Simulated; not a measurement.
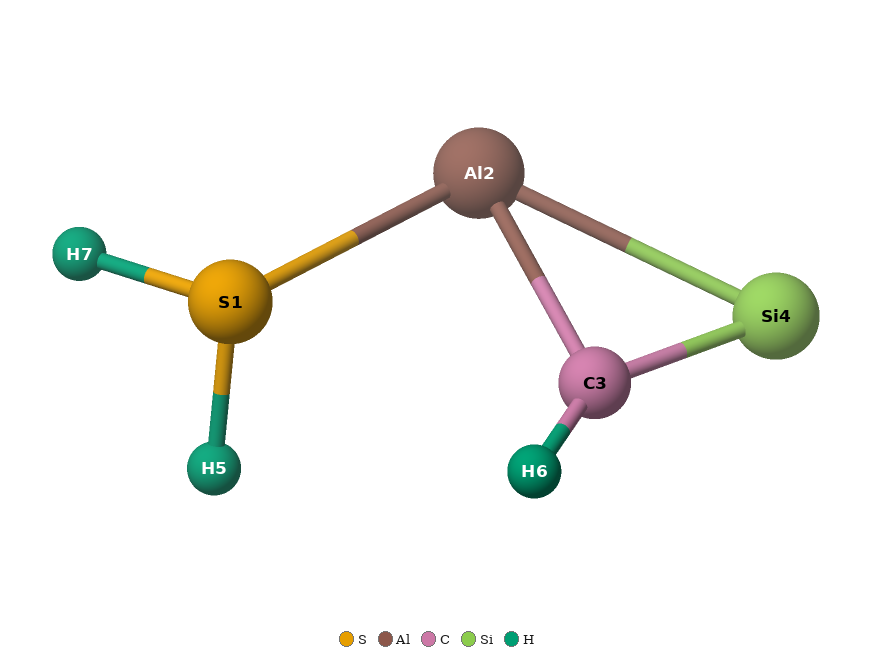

The atoms are numbered. Computed geometry: PBE-D4/def2-SVP optimisation. No frequency run is at hand to confirm it as a minimum.

Give the bond lengths.

```csv
bond,length (Å)
S1–Al2,2.548
S1–H5,1.368
S1–H7,1.372
Al2–C3,2.148
Al2–Si4,2.568
C3–Si4,1.710
C3–H6,1.103
```

The calculation behind this (7 atoms in its input) took 36 s of wall time on 2 threads of Arm Neoverse V2. The host was shared with other jobs. The program was a development build.
